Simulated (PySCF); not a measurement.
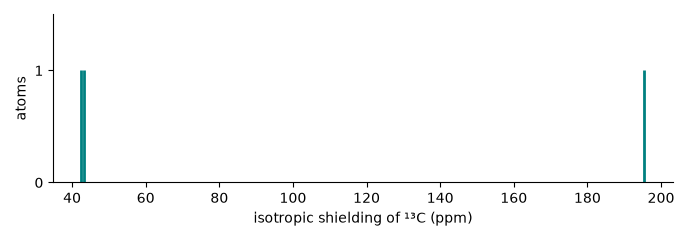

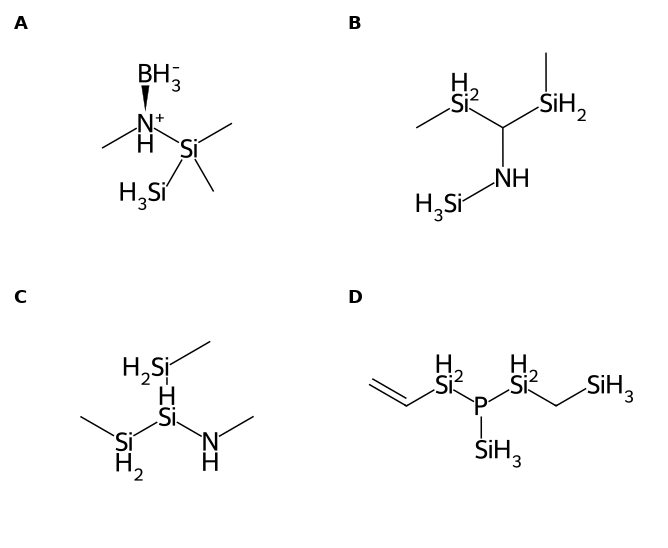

The sticks are computed shieldings of one of the molecules, for one fixed geometry (GFN2-xTB) with near-equal lines merged to their mean. Low shielding means a high chemical shift. Method: GIAO PBE0/pcSseg-1 NMR shielding, non-relativistic, gas phase (PySCF 2.14.0).

> Match the spectrum to a structure.

D, `C=C[SiH2]P([SiH3])[SiH2]C[SiH3]`. Its 3 C atoms give lines at 42.5, 43.1, 195.5 ppm.

The geometry is semi-empirical. Around B, P, Si such bond lengths and angles can be off by a tenth of an ångström or more and by several degrees, and values that hang on the shape move with them.

Cost: 4 timed runs behind this (PBE0/pcSseg-1 NMR shielding; inputs of 22 to 23 atoms) took 48 to 72 s of wall time each, on one thread of Arm Neoverse N1 or Arm Neoverse V2. The hosts were shared with other jobs, which can slow a run.
